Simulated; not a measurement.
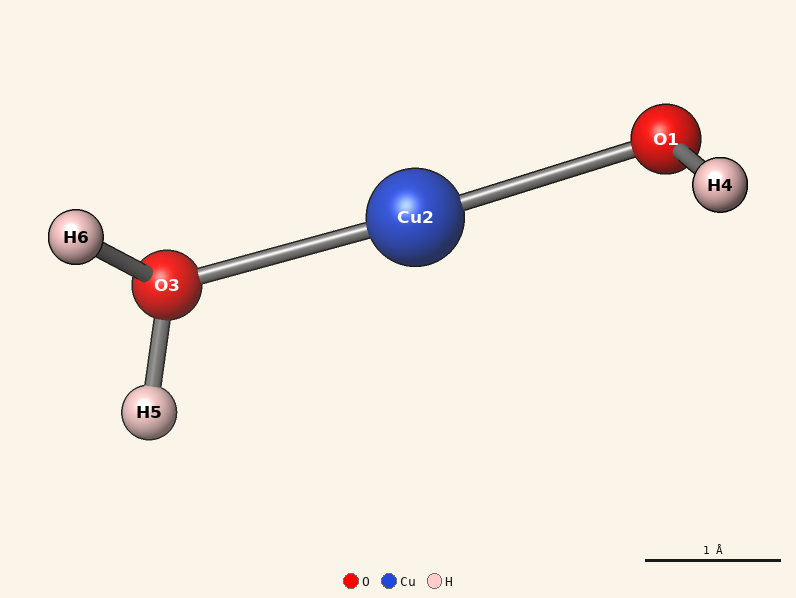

(Drawn from a calculation with the program.)

Charge 0, singlet. Geometry: moved along internal coordinates away from the minimum.

Give these bond angles: Cu2–O1–H4, O1–Cu2–O3, Cu2–O3–H5, Cu2–O3–H6, H5–O3–H6.

```
    angle  degrees
Cu2–O1–H4    110.8
O1–Cu2–O3    175.9
Cu2–O3–H5    113.6
Cu2–O3–H6    113.6
 H5–O3–H6    107.2
```

The PBE-D4/def2-TZVPP run behind this (6 atoms in its input) took 1.1 s (wall time) on 4 threads (processor not recorded). The program was a development build.
